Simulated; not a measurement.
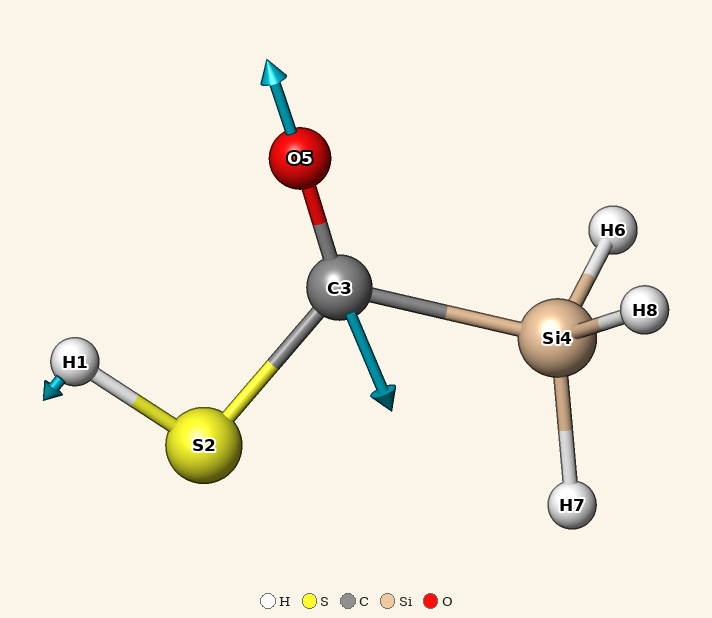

The arrows show one normal mode. Harmonic vibrations computed with RKS PBE0-D4/def2-TZVP at a stationary point of the same level.

> At what wavenumber does it lie?

1756 cm⁻¹; it is mode 14 of 18 counted from the lowest.

The PBE0-D4/def2-TZVP vibrational analysis behind this (8 atoms in its input) took 63 s of wall time on 4 threads of Arm Neoverse V1. The host was shared with other jobs. The program was a development build.
